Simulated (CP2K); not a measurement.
**CH5NSi (SMILES C[Si]N): B3LYP/6-31G(d) (spherical functions)**

Aim: the energy change on altering one bond length of CH5NSi at B3LYP/6-31G* (spherical functions), from 2 runs. 

The calculation is run with CP2K 2026.2.

2 further runs of the same task are left out: 2 set aside as unsound or not needed. Runs told in other sessions of the task aren't counted.

### 1 The system as given

The species is CH5NSi (8 atoms), meant as a singlet with charge 0. As SMILES, `C[Si]N`. Geometry: relaxed at PBE0-D4/def2-TZVP. This is one conformer, not always the lowest.

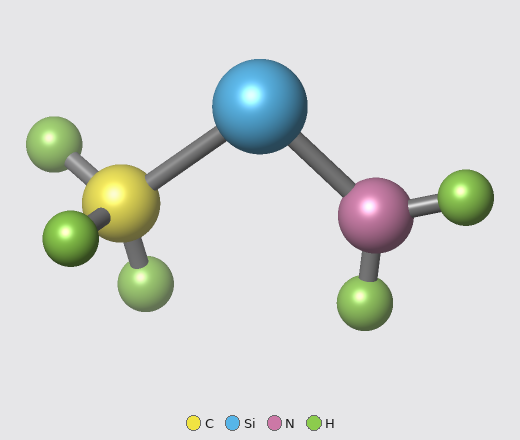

Viewed from a chosen angle; carbon yellow, silicon blue, nitrogen pink, hydrogen green.

### 2 A single-point energy at B3LYP/6-31G(d) (spherical functions)

molecule.xyz reads:

```xyz
8

C     -0.660000     0.824700    -0.552100
Si     0.963800     0.653800     0.427700
N      0.932200    -1.034400     0.690700
H     -1.026400    -0.101800    -1.004300
H     -0.562500     1.583400    -1.334100
H     -1.431400     1.195000     0.135900
H      1.651200    -1.501900     1.220100
H      0.225200    -1.675700     0.360300
```

qs.inp reads:

```
&force_eval
  method Quickstep
  &dft
    basis_set_file_name ./6_31gs.basis
    potential_file_name POTENTIAL
    &qs
      method GAPW
      eps_default 1.0E-10
    &end qs
    &mgrid
      cutoff 280
      rel_cutoff 50
      ngrids 4
    &end mgrid
    &poisson
      periodic NONE
      poisson_solver MULTIPOLE
    &end poisson
    &scf
      scf_guess ATOMIC
      eps_scf 1.0E-07
      max_scf 80
      added_mos 10
      &diagonalization
        algorithm STANDARD
      &end diagonalization
      &mixing
        method DIRECT_P_MIXING
        alpha 0.4
      &end mixing
    &end scf
    &xc
      &xc_functional
        &hyb_gga_xc_b3lyp
        &end hyb_gga_xc_b3lyp
      &end xc_functional
      &hf
        fraction 0.2
        &screening
          eps_schwarz 1.0E-10
        &end screening
        &memory
          max_memory 1050
        &end memory
      &end hf
    &end xc
    &print
      &moments
        periodic F
        reference COM
        max_moment 1
      &end moments
      &mo ON
        energies T
        occupation_numbers T
        ndigits 6
        &each
          qs_scf 0
        &end each
        add_last NUMERIC
      &end mo
      &lowdin ON
      &end lowdin
      &hirshfeld OFF
      &end hirshfeld
    &end print
  &end dft
  &subsys
    # vacuum box
    &cell
      abc 10.1 10.3 9.6
      periodic NONE
    &end cell
    &topology
      coord_file_name molecule.xyz
      coord_file_format XYZ
      &center_coordinates
      &end center_coordinates
    &end topology
    &kind C
      basis_set 6-31Gs
      potential ALL
      lebedev_grid 194
      radial_grid 100
    &end kind
    &kind Si
      basis_set 6-31Gs
      potential ALL
      lebedev_grid 194
      radial_grid 100
    &end kind
    &kind N
      basis_set 6-31Gs
      potential ALL
      lebedev_grid 194
      radial_grid 100
    &end kind
    &kind H
      basis_set 6-31Gs
      potential ALL
      lebedev_grid 194
      radial_grid 100
    &end kind
  &end subsys
&end force_eval

&global
  project qs
  run_type ENERGY
  print_level MEDIUM
&end global
```

On the command line:

```
$ OMP_NUM_THREADS=1 cp2k.psmp qs.inp > qs.out
```

Log, cut to the lines that bear on the results:

```text
CP2K| version string:                                       CP2K version 2026.2
[...]
 GLOBAL| Method name                                                        CP2K
[...]
 GLOBAL| Run type                                                         ENERGY
[...]
 DFT| Spin restricted Kohn-Sham (RKS) calculation                            RKS
 DFT| Multiplicity                                                             1
[...]
 DFT| Charge                                                                   0
[...]
 FUNCTIONAL| HYB_GGA_XC_B3LYP:
[...]
 QS| Method:                                                                GAPW
[...]
 QS| Density cutoff [a.u.]:                                                140.0
[...]
 QS| Relative density cutoff [a.u.]:                                        25.0
[...]
                             - Atoms:                                          8
[...]
                             - Spherical basis functions:                     56
[...]
 Number of electrons:                                                         32
[...]
     1 P_Mix/Diag. 0.40E+00    5.2     0.49463226      -385.6582176407 -3.86E+02
[...]
    15 DIIS/Diag.  0.66E-07    2.5     0.00000008      -385.3506565485  2.84E-13
  *** SCF run converged in    15 steps ***
[...]
  Overlap energy of the core charge distribution:               0.00000275587814
  Self energy of the core charge distribution:               -209.62510040131033
  Core Hamiltonian energy:                                   -173.88506702070549
  Hartree energy:                                              65.25962205394798
  Exchange-correlation energy:                                 -9.78966311894404
  Hartree-Fock Exchange energy:                                -6.78567366726538
[...]
                     Mulliken Population Analysis
 #  Atom  Element  Kind  Atomic population                           Net charge
       1     C        1          6.697239                             -0.697239
       2     Si       2         13.625605                              0.374395
       3     N        3          7.816662                             -0.816662
       4     H        4          0.853425                              0.146575
       5     H        4          0.835021                              0.164979
       6     H        4          0.834764                              0.165236
       7     H        4          0.662557                              0.337443
       8     H        4          0.674726                              0.325274
 # Total charge                             32.000000                 -0.000000
[...]
  Dipole moment [Debye]
    X= -0.9502133E+00 Y= -0.2138555E+01 Z= -0.1764021E+00  Total=      2.3467940
 ENERGY| Total FORCE_EVAL ( QS ) energy [hartree]           -385.350656548491486
[...]
```

Wall time 42 s (1 thread of Arm Neoverse V1, shared host); peak memory 0.58 GiB.

### 3 The distorted shape, same level

molecule.xyz reads:

```xyz
8

C     -0.689251     0.597085    -0.317495
Si     0.934549     0.426185     0.662305
N      0.902949    -1.262015     0.925305
H     -1.055651    -0.329415    -0.769695
H     -0.562500     1.583400    -1.334100
H     -1.460651     0.967385     0.370505
H      1.621949    -1.729515     1.454705
H      0.195949    -1.903315     0.594905
```

job.inp reads:

```
&GLOBAL
    PROJECT_NAME job
    RUN_TYPE ENERGY
    PRINT_LEVEL MEDIUM
&END GLOBAL

&FORCE_EVAL
    METHOD Quickstep
    &DFT
        BASIS_SET_FILE_NAME ./6_31gs.basis
        POTENTIAL_FILE_NAME POTENTIAL
        &QS
            METHOD GAPW
            EPS_DEFAULT 1.0E-10
        &END QS
        &MGRID
            CUTOFF 280
            REL_CUTOFF 50
            NGRIDS 4
        &END MGRID
        &POISSON
            PERIODIC NONE
            POISSON_SOLVER MULTIPOLE
        &END POISSON
        &SCF
            SCF_GUESS ATOMIC
            EPS_SCF 1.0E-07
            MAX_SCF 150
            ADDED_MOS 5
            &DIAGONALIZATION
                ALGORITHM STANDARD
            &END DIAGONALIZATION
            &MIXING
                METHOD DIRECT_P_MIXING
                ALPHA 0.4
            &END MIXING
        &END SCF
        &XC
            &XC_FUNCTIONAL
                &HYB_GGA_XC_B3LYP
                &END HYB_GGA_XC_B3LYP
            &END XC_FUNCTIONAL
            &HF
                FRACTION 0.2
                &SCREENING
                    EPS_SCHWARZ 1.0E-10
                &END SCREENING
                &MEMORY
                    MAX_MEMORY 1050
                &END MEMORY
            &END HF
        &END XC
        ! extra output
        &PRINT
            &MOMENTS
                PERIODIC F
                REFERENCE COM
                MAX_MOMENT 1
            &END MOMENTS
            &MO ON
                ENERGIES T
                OCCUPATION_NUMBERS T
                NDIGITS 6
                &EACH
                    QS_SCF 0
                &END EACH
                ADD_LAST NUMERIC
            &END MO
            &LOWDIN ON
            &END LOWDIN
            &HIRSHFELD OFF
            &END HIRSHFELD
        &END PRINT
    &END DFT
    ! structure
    &SUBSYS
        &CELL
            ABC 10.1 10.5 9.8
            PERIODIC NONE
        &END CELL
        &TOPOLOGY
            COORD_FILE_NAME molecule.xyz
            COORD_FILE_FORMAT XYZ
            &CENTER_COORDINATES
            &END CENTER_COORDINATES
        &END TOPOLOGY
        &KIND C
            BASIS_SET 6-31Gs
            POTENTIAL ALL
            LEBEDEV_GRID 194
            RADIAL_GRID 100
        &END KIND
        &KIND Si
            BASIS_SET 6-31Gs
            POTENTIAL ALL
            LEBEDEV_GRID 194
            RADIAL_GRID 100
        &END KIND
        &KIND N
            BASIS_SET 6-31Gs
            POTENTIAL ALL
            LEBEDEV_GRID 194
            RADIAL_GRID 100
        &END KIND
        &KIND H
            BASIS_SET 6-31Gs
            POTENTIAL ALL
            LEBEDEV_GRID 194
            RADIAL_GRID 100
        &END KIND
    &END SUBSYS
&END FORCE_EVAL
```

On the command line:

```
$ OMP_NUM_THREADS=1 cp2k.psmp -i job.inp > job.out 2>&1
```

Log, cut to the lines that bear on the results:

```text
CP2K| version string:                                       CP2K version 2026.2
[...]
 GLOBAL| Method name                                                        CP2K
[...]
 GLOBAL| Run type                                                         ENERGY
[...]
 DFT| Spin restricted Kohn-Sham (RKS) calculation                            RKS
 DFT| Multiplicity                                                             1
[...]
 DFT| Charge                                                                   0
[...]
 FUNCTIONAL| HYB_GGA_XC_B3LYP:
[...]
 QS| Method:                                                                GAPW
[...]
 QS| Density cutoff [a.u.]:                                                140.0
[...]
 QS| Relative density cutoff [a.u.]:                                        25.0
[...]
                             - Atoms:                                          8
[...]
                             - Spherical basis functions:                     56
[...]
 Number of electrons:                                                         32
[...]
     1 P_Mix/Diag. 0.40E+00    5.2     0.49422928      -385.5377624656 -3.86E+02
[...]
    15 DIIS/Diag.  0.17E-06    1.8     0.00000007      -385.3147063740 -2.27E-13
  *** SCF run converged in    15 steps ***
[...]
  Overlap energy of the core charge distribution:               0.00000196295112
  Self energy of the core charge distribution:               -209.62510040131033
  Core Hamiltonian energy:                                   -174.10589157237334
  Hartree energy:                                              65.45364954612667
  Exchange-correlation energy:                                 -9.72245566872016
  Hartree-Fock Exchange energy:                                -6.76591758792964
[...]
  Dipole moment [Debye]
    X= -0.9461337E+00 Y= -0.2333030E+01 Z=  0.1607584E-01  Total=      2.5176290
 ENERGY| Total FORCE_EVAL ( QS ) energy [hartree]           -385.314706373974275
[...]
```

Wall time 42 s (1 thread of Arm Neoverse V1, shared host); peak memory 0.58 GiB.

### 4 Results

At B3LYP/6-31G* (spherical functions):

| quantity | value |
| --- | --- |
| first shape: total energy | -385.35066 Eh |
| first shape: dipole moment | 2.35 D |
| first shape: HOMO energy | -5.65 eV |
| first shape: LUMO energy | -1.00 eV |
| first shape: HOMO–LUMO gap | 4.65 eV |
| distorted shape: total energy | -385.31471 Eh |
| distorted shape: dipole moment | 2.52 D |
| distorted shape: HOMO energy | -5.71 eV |
| distorted shape: LUMO energy | -1.05 eV |
| distorted shape: HOMO–LUMO gap | 4.66 eV |
| energy change with the C1–H5 bond stretched from 1.094 to 1.422 Å | 0.978 eV |

With the C1–H5 bond stretched from 1.094 to 1.422 Å the energy rises by 0.98 eV (22.6 kcal/mol). The first shape isn't relaxed at this level, so the change isn't measured from a minimum.
